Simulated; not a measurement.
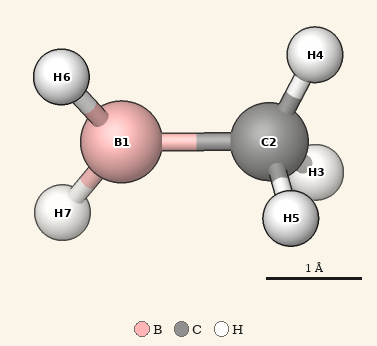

Fig. 1: The starting structure (ball-and-stick view, seen at a tilt; atoms are numbered from 1 in the order of the input).

## CH₅B: nudged elastic band (part 1 of 2)

The run: nudged elastic band of CH₅B. Method and program: RKS PBE-D4/def2-SVP.

The run did not end well. It belongs to a series of runs on one base structure; here: band between the two ends.

### Input file
```yaml
crystal:
  periodic: [false, false, false]
  atoms:
    - { symbol: B, position_ang: [0.445521, -0.01506, 0.043291] }
    - { symbol: C, position_ang: [0.806858, -0.082347, 1.554654] }
    - { symbol: H, position_ang: [-0.014474, -0.383647, 2.234157] }
    - { symbol: H, position_ang: [1.743021, -0.618804, 1.805047] }
    - { symbol: H, position_ang: [1.007655, 0.996464, 1.79014] }
    - { symbol: H, position_ang: [1.310736, -0.089449, -0.813475] }
    - { symbol: H, position_ang: [-0.700817, 0.192845, -0.318514] }
basis:
  gaussian: { orbitals: def2-SVP }
hamiltonian:
  xc: pbe
  dispersion: d4
neb:
  order_check: false
  images: 7
  f_tol: 0.05
  max_iterations: 60
  final_atoms:
    - { symbol: B, position_ang: [0.11002471, -0.03980661, -0.95586083] }
    - { symbol: C, position_ang: [1.04892649, -0.08844817, 1.5414795] }
    - { symbol: H, position_ang: [0.18220685, -0.6172889, 1.97632368] }
    - { symbol: H, position_ang: [1.99705871, -0.47398477, 1.96083479] }
    - { symbol: H, position_ang: [0.96201318, 1.00069251, 1.70133402] }
    - { symbol: H, position_ang: [1.12883219, -0.32060404, 0.41968283] }
    - { symbol: H, position_ang: [-0.83056213, 0.53944197, -0.348494] }
  initial_path:
    images:
      - { positions_ang: [[0.445521, -0.01506, 0.043291], [0.806858, -0.082347, 1.554654], [-0.014474, -0.383647, 2.234157], [1.743021, -0.618804, 1.805047], [1.007655, 0.996464, 1.79014], [1.310736, -0.089449, -0.813475], [-0.700817, 0.192845, -0.318514]] }
      - { positions_ang: [[0.33525623, -0.00814755, 0.03167961], [0.86942943, -0.06369912, 1.53019922], [0.00250321, -0.36586785, 2.13057193], [1.76165212, -0.6460402, 1.81003404], [1.07948349, 0.99924397, 1.80188981], [1.33155377, -0.06647565, -0.61940353], [-0.78137825, 0.1509884, -0.38967107]] }
      - { positions_ang: [[0.22499147, -0.00123509, 0.02006822], [0.93200085, -0.04505125, 1.50574444], [0.01948042, -0.34808871, 2.02698687], [1.78028324, -0.67327641, 1.81502108], [1.15131198, 1.00202395, 1.81363962], [1.35237154, -0.04350229, -0.42533207], [-0.86193949, 0.1091318, -0.46082815]] }
      - { positions_ang: [[0.1147267, 0.00567736, 0.00845682], [0.99457228, -0.02640337, 1.48128966], [0.03645763, -0.33030956, 1.9234018], [1.79891436, -0.70051261, 1.82000811], [1.22314046, 1.00480392, 1.82538942], [1.37318931, -0.02052894, -0.2312606], [-0.94250074, 0.06727521, -0.53198522]] }
      - { positions_ang: [[0.00446193, 0.01258982, -0.00315457], [1.0571437, -0.0077555, 1.45683488], [0.05343484, -0.31253042, 1.81981674], [1.81754548, -0.72774881, 1.82499515], [1.29496895, 1.0075839, 1.83713923], [1.39400708, 0.00244441, -0.03718914], [-1.02306198, 0.02541861, -0.60314229]] }
      - { positions_ang: [[0.03085263, -0.00050929, -0.24133113], [1.0550894, -0.02792867, 1.47799603], [0.08562785, -0.38872004, 1.85894347], [1.86242378, -0.6643078, 1.85895506], [1.21173001, 1.00586105, 1.80318793], [1.32771336, -0.0783177, 0.07702885], [-0.97493702, 0.15392445, -0.53948022]] }
      - { positions_ang: [[0.05724332, -0.0136084, -0.4795077], [1.0530351, -0.04810183, 1.49915719], [0.11782085, -0.46490966, 1.89807021], [1.90730209, -0.60086679, 1.89291497], [1.12849107, 1.0041382, 1.76923663], [1.26141964, -0.15907981, 0.19124685], [-0.92681206, 0.28243029, -0.47581815]] }
      - { positions_ang: [[0.08363401, -0.0267075, -0.71768427], [1.05098079, -0.068275, 1.52031835], [0.15001385, -0.54109928, 1.93719694], [1.9521804, -0.53742578, 1.92687488], [1.04525213, 1.00241535, 1.73528533], [1.19512591, -0.23984192, 0.30546484], [-0.87868709, 0.41093613, -0.41215607]] }
      - { positions_ang: [[0.11002471, -0.03980661, -0.95586083], [1.04892649, -0.08844817, 1.5414795], [0.18220685, -0.6172889, 1.97632368], [1.99705871, -0.47398477, 1.96083479], [0.96201318, 1.00069251, 1.70133402], [1.12883219, -0.32060404, 0.41968283], [-0.83056213, 0.53944197, -0.348494]] }
```

Machine: 1 thread of Arm Neoverse N1, 24 GiB of memory available, shared host.

Launched with:
```bash
dft run input.yaml --threads 1 --pin off --max-ram 2048MiB --backend cpu --events-out ev --progress --plain --runs-dir out
```

### The program's output
```
Engine: dft, aarch64-unknown-linux-gnu
Functional definition: PBE
  parameter kappa = 0.804
  parameter beta = 0.06672455060314922
  exchange = pbe_x(kappa = kappa, mu = beta*pi^2/3)
  correlation = pbe_c(beta = beta)
602 factors; their error is unknown
mean field evaluation 1: about -1783.6288 eV, gradient 4.8e1 eV
mean field evaluation 2: about -1777.3287 eV, gradient 6.5e1 eV
mean field evaluation 4: about -1789.7590 eV, gradient 1.3e0 eV
mean field evaluation 8: about -1789.7490 eV, gradient 2.6e-2 eV
mean field -1789.74897939 eV, -65.7720618572 hartree, gradient 3.7e-5 eV, S^2 0.000000; 0 other end points of the search recorded, 0 dependent functions left out
the calculation of the forces begins
reference -1789.74900894 eV, -65.7720629432 hartree; 8, 8 occupied and 45, 45 virtual orbitals, 602 factors
602 factors; their error is unknown
mean field evaluation 16: about -1765.2003 eV, gradient 7.8e1 eV
mean field -1785.85895729 eV, -65.6291061817 hartree, gradient 1.2e-5 eV, S^2 0.000000; 0 other end points of the search recorded, 0 dependent functions left out
[... from here on the field's lines of each further geometry are left out, up to the last ...]
NEB iter   1: max|band force component| = 9.022e0 eV/Å  barrier→ = 5.2699 eV  barrier← = 1.3875 eV  Δτ_max = 0.2000 Å  (246 SCF iters)
NEB iter   2: max|band force component| = 4.341e0 eV/Å  barrier→ = 4.2642 eV  barrier← = 0.3818 eV  Δτ_max = 0.2000 Å  (186 SCF iters)
NEB iter   3: max|band force component| = 2.215e0 eV/Å  barrier→ = 4.0924 eV  barrier← = 0.2099 eV  Δτ_max = 0.1905 Å  (179 SCF iters)
NEB iter   4: max|band force component| = 1.062e0 eV/Å  barrier→ = 4.0493 eV  barrier← = 0.1669 eV  Δτ_max = 0.1004 Å  (184 SCF iters)
NEB iter   5: max|band force component| = 5.050e-1 eV/Å  barrier→ = 4.0155 eV  barrier← = 0.1331 eV  Δτ_max = 0.0906 Å  (181 SCF iters)
NEB iter   6: max|band force component| = 3.421e-1 eV/Å  barrier→ = 4.0080 eV  barrier← = 0.1255 eV  CI = image 6  Δτ_max = 0.0423 Å  (183 SCF iters)
NEB iter   7: max|band force component| = 1.275e-1 eV/Å  barrier→ = 4.0059 eV  barrier← = 0.1235 eV  CI = image 6  Δτ_max = 0.0195 Å  (181 SCF iters)
NEB iter   8: max|band force component| = 8.672e-2 eV/Å  barrier→ = 4.0054 eV  barrier← = 0.1230 eV  CI = image 6  Δτ_max = 0.1949 Å  (182 SCF iters)
NEB iter   9: max|band force component| = 4.955e-1 eV/Å  barrier→ = 4.0052 eV  barrier← = 0.1228 eV  CI = image 6  Δτ_max = 0.0986 Å  (185 SCF iters)
NEB iter  10: max|band force component| = 2.975e-1 eV/Å  barrier→ = 4.0051 eV  barrier← = 0.1227 eV  CI = image 6  Δτ_max = 0.0988 Å  (169 SCF iters)
NEB iter  11: max|band force component| = 2.458e-1 eV/Å  barrier→ = 4.0051 eV  barrier← = 0.1227 eV  CI = image 6  Δτ_max = 0.0268 Å  (166 SCF iters)
NEB iter  12: max|band force component| = 1.772e-1 eV/Å  barrier→ = 4.0051 eV  barrier← = 0.1227 eV  CI = image 6  Δτ_max = 0.0115 Å  (152 SCF iters)
NEB iter  13: max|band force component| = 1.762e-1 eV/Å  barrier→ = 4.0051 eV  barrier← = 0.1227 eV  CI = image 6  Δτ_max = 0.0094 Å  (147 SCF iters)
NEB iter  14: max|band force component| = 1.904e-1 eV/Å  barrier→ = 4.0051 eV  barrier← = 0.1227 eV  CI = image 6  Δτ_max = 0.1942 Å  (137 SCF iters)
NEB iter  15: max|band force component| = 4.744e-1 eV/Å  barrier→ = 4.0051 eV  barrier← = 0.1227 eV  CI = image 6  Δτ_max = 0.1013 Å  (157 SCF iters)
NEB iter  16: max|band force component| = 1.401e-1 eV/Å  barrier→ = 4.0051 eV  barrier← = 0.1227 eV  CI = image 6  Δτ_max = 0.0961 Å  (155 SCF iters)
NEB iter  17: max|band force component| = 1.833e-1 eV/Å  barrier→ = 4.0051 eV  barrier← = 0.1227 eV  CI = image 6  Δτ_max = 0.0063 Å  (155 SCF iters)
NEB iter  18: max|band force component| = 1.761e-1 eV/Å  barrier→ = 4.0051 eV  barrier← = 0.1227 eV  CI = image 6  Δτ_max = 0.0158 Å  (124 SCF iters)
NEB iter  19: max|band force component| = 2.124e-1 eV/Å  barrier→ = 4.0051 eV  barrier← = 0.1227 eV  CI = image 6  Δτ_max = 0.0130 Å  (124 SCF iters)
NEB iter  20: max|band force component| = 1.885e-1 eV/Å  barrier→ = 4.0051 eV  barrier← = 0.1227 eV  CI = image 6  Δτ_max = 0.1106 Å  (125 SCF iters)
NEB iter  21: max|band force component| = 7.327e-1 eV/Å  barrier→ = 4.0051 eV  barrier← = 0.1227 eV  CI = image 6  Δτ_max = 0.0560 Å  (152 SCF iters)
NEB iter  22: max|band force component| = 2.216e-1 eV/Å  barrier→ = 4.0051 eV  barrier← = 0.1227 eV  CI = image 6  Δτ_max = 0.0552 Å  (150 SCF iters)
NEB iter  23: max|band force component| = 1.884e-1 eV/Å  barrier→ = 4.0051 eV  barrier← = 0.1227 eV  CI = image 6  Δτ_max = 0.0577 Å  (150 SCF iters)
NEB iter  24: max|band force component| = 2.149e-1 eV/Å  barrier→ = 4.0051 eV  barrier← = 0.1227 eV  CI = image 6  Δτ_max = 0.0577 Å  (155 SCF iters)
NEB iter  25: max|band force component| = 1.805e-1 eV/Å  barrier→ = 4.0051 eV  barrier← = 0.1227 eV  CI = image 6  Δτ_max = 0.1962 Å  (156 SCF iters)
NEB iter  26: max|band force component| = 3.813e-1 eV/Å  barrier→ = 4.0051 eV  barrier← = 0.1227 eV  CI = image 6  Δτ_max = 0.0991 Å  (151 SCF iters)
NEB iter  27: max|band force component| = 4.377e-1 eV/Å  barrier→ = 4.0051 eV  barrier← = 0.1227 eV  CI = image 6  Δτ_max = 0.0468 Å  (149 SCF iters)
NEB iter  28: max|band force component| = 3.356e-1 eV/Å  barrier→ = 4.0051 eV  barrier← = 0.1227 eV  CI = image 6  Δτ_max = 0.1013 Å  (155 SCF iters)
NEB iter  29: max|band force component| = 4.229e-1 eV/Å  barrier→ = 4.0051 eV  barrier← = 0.1227 eV  CI = image 6  Δτ_max = 0.0363 Å  (150 SCF iters)
NEB iter  30: max|band force component| = 1.617e-1 eV/Å  barrier→ = 4.0051 eV  barrier← = 0.1227 eV  CI = image 6  Δτ_max = 0.0105 Å  (150 SCF iters)
NEB iter  31: max|band force component| = 1.701e-1 eV/Å  barrier→ = 4.0051 eV  barrier← = 0.1227 eV  CI = image 6  Δτ_max = 0.0099 Å  (138 SCF iters)
NEB iter  32: max|band force component| = 1.843e-1 eV/Å  barrier→ = 4.0051 eV  barrier← = 0.1227 eV  CI = image 6  Δτ_max = 0.0281 Å  (125 SCF iters)
NEB iter  33: max|band force component| = 1.941e-1 eV/Å  barrier→ = 4.0051 eV  barrier← = 0.1227 eV  CI = image 6  Δτ_max = 0.0292 Å  (155 SCF iters)
NEB iter  34: max|band force component| = 1.882e-1 eV/Å  barrier→ = 4.0051 eV  barrier← = 0.1227 eV  CI = image 6  Δτ_max = 0.1001 Å  (156 SCF iters)
NEB iter  35: max|band force component| = 1.689e-1 eV/Å  barrier→ = 4.0051 eV  barrier← = 0.1227 eV  CI = image 6  Δτ_max = 0.0995 Å  (147 SCF iters)
NEB iter  36: max|band force component| = 1.883e-1 eV/Å  barrier→ = 4.0051 eV  barrier← = 0.1227 eV  CI = image 6  Δτ_max = 0.1838 Å  (151 SCF iters)
NEB iter  37: max|band force component| = 2.437e-1 eV/Å  barrier→ = 4.0051 eV  barrier← = 0.1227 eV  CI = image 6  Δτ_max = 0.0963 Å  (152 SCF iters)
NEB iter  38: max|band force component| = 8.197e-1 eV/Å  barrier→ = 4.0051 eV  barrier← = 0.1227 eV  CI = image 6  Δτ_max = 0.0472 Å  (153 SCF iters)
NEB iter  39: max|band force component| = 6.300e-1 eV/Å  barrier→ = 4.0051 eV  barrier← = 0.1227 eV  CI = image 6  Δτ_max = 0.0959 Å  (142 SCF iters)
NEB iter  40: max|band force component| = 1.998e-1 eV/Å  barrier→ = 4.0051 eV  barrier← = 0.1227 eV  CI = image 6  Δτ_max = 0.1898 Å  (150 SCF iters)
NEB iter  41: max|band force component| = 1.831e-1 eV/Å  barrier→ = 4.0051 eV  barrier← = 0.1227 eV  CI = image 6  Δτ_max = 0.0531 Å  (154 SCF iters)
NEB iter  42: max|band force component| = 1.437e-1 eV/Å  barrier→ = 4.0051 eV  barrier← = 0.1227 eV  CI = image 6  Δτ_max = 0.0297 Å  (150 SCF iters)
NEB iter  43: max|band force component| = 1.675e-1 eV/Å  barrier→ = 4.0051 eV  barrier← = 0.1227 eV  CI = image 6  Δτ_max = 0.0087 Å  (132 SCF iters)
NEB iter  44: max|band force component| = 1.860e-1 eV/Å  barrier→ = 4.0051 eV  barrier← = 0.1227 eV  CI = image 6  Δτ_max = 0.1838 Å  (123 SCF iters)
NEB iter  45: max|band force component| = 7.564e-1 eV/Å  barrier→ = 4.0051 eV  barrier← = 0.1227 eV  CI = image 6  Δτ_max = 0.0960 Å  (149 SCF iters)
NEB iter  46: max|band force component| = 3.912e-1 eV/Å  barrier→ = 4.0051 eV  barrier← = 0.1227 eV  CI = image 6  Δτ_max = 0.1161 Å  (149 SCF iters)
NEB iter  47: max|band force component| = 2.584e-1 eV/Å  barrier→ = 4.0051 eV  barrier← = 0.1227 eV  CI = image 6  Δτ_max = 0.0408 Å  (154 SCF iters)
NEB iter  48: max|band force component| = 2.706e-1 eV/Å  barrier→ = 4.0051 eV  barrier← = 0.1227 eV  CI = image 6  Δτ_max = 0.0206 Å  (134 SCF iters)
NEB iter  49: max|band force component| = 1.699e-1 eV/Å  barrier→ = 4.0051 eV  barrier← = 0.1227 eV  CI = image 6  Δτ_max = 0.0077 Å  (126 SCF iters)
NEB iter  50: max|band force component| = 1.878e-1 eV/Å  barrier→ = 4.0051 eV  barrier← = 0.1227 eV  CI = image 6  Δτ_max = 0.0275 Å  (125 SCF iters)
NEB iter  51: max|band force component| = 1.904e-1 eV/Å  barrier→ = 4.0051 eV  barrier← = 0.1227 eV  CI = image 6  Δτ_max = 0.0270 Å  (157 SCF iters)
NEB iter  52: max|band force component| = 1.875e-1 eV/Å  barrier→ = 4.0051 eV  barrier← = 0.1227 eV  CI = image 6  Δτ_max = 0.0824 Å  (150 SCF iters)
NEB iter  53: max|band force component| = 1.645e-1 eV/Å  barrier→ = 4.0051 eV  barrier← = 0.1227 eV  CI = image 6  Δτ_max = 0.0825 Å  (153 SCF iters)
NEB iter  54: max|band force component| = 1.861e-1 eV/Å  barrier→ = 4.0051 eV  barrier← = 0.1227 eV  CI = image 6  Δτ_max = 0.0822 Å  (153 SCF iters)
NEB iter  55: max|band force component| = 1.714e-1 eV/Å  barrier→ = 4.0051 eV  barrier← = 0.1227 eV  CI = image 6  Δτ_max = 0.0829 Å  (148 SCF iters)
NEB iter  56: max|band force component| = 1.876e-1 eV/Å  barrier→ = 4.0051 eV  barrier← = 0.1227 eV  CI = image 6  Δτ_max = 0.1665 Å  (148 SCF iters)
NEB iter  57: max|band force component| = 4.661e-1 eV/Å  barrier→ = 4.0051 eV  barrier← = 0.1227 eV  CI = image 6  Δτ_max = 0.0832 Å  (152 SCF iters)
NEB iter  58: max|band force component| = 5.195e-1 eV/Å  barrier→ = 4.0051 eV  barrier← = 0.1227 eV  CI = image 6  Δτ_max = 0.0827 Å  (152 SCF iters)
NEB iter  59: max|band force component| = 3.562e-1 eV/Å  barrier→ = 4.0051 eV  barrier← = 0.1227 eV  CI = image 6  Δτ_max = 0.0331 Å  (147 SCF iters)
the calculation of the forces begins
reference -1785.73757917 eV, -65.6246456182 hartree; 8, 8 occupied and 45, 45 virtual orbitals, 602 factors
these checks for a lower state are left out or cut short: starts, cluster_reference, orbital_swaps, neighbouring_geometries, increment
602 factors; their error is unknown
mean field -1785.82862641 eV, -65.6279915425 hartree, gradient 1.7e-5 eV, S^2 0.000000; 0 other end points of the search recorded, 0 dependent functions left out
the calculation of the forces begins
reference -1785.82865740 eV, -65.6279926813 hartree; 8, 8 occupied and 45, 45 virtual orbitals, 602 factors
NEB iter  60: max|band force component| = 1.841e-1 eV/Å  barrier→ = 4.0051 eV  barrier← = 0.1227 eV  CI = image 6  Δτ_max = 0.0110 Å  (143 SCF iters)
```

Time and hardware: the PBE-D4/def2-SVP path search behind this (7 atoms in its input) lasted 8.3 min of wall time on one thread of Arm Neoverse N1. The machine was shared, so the time is rough. The program was a development build.
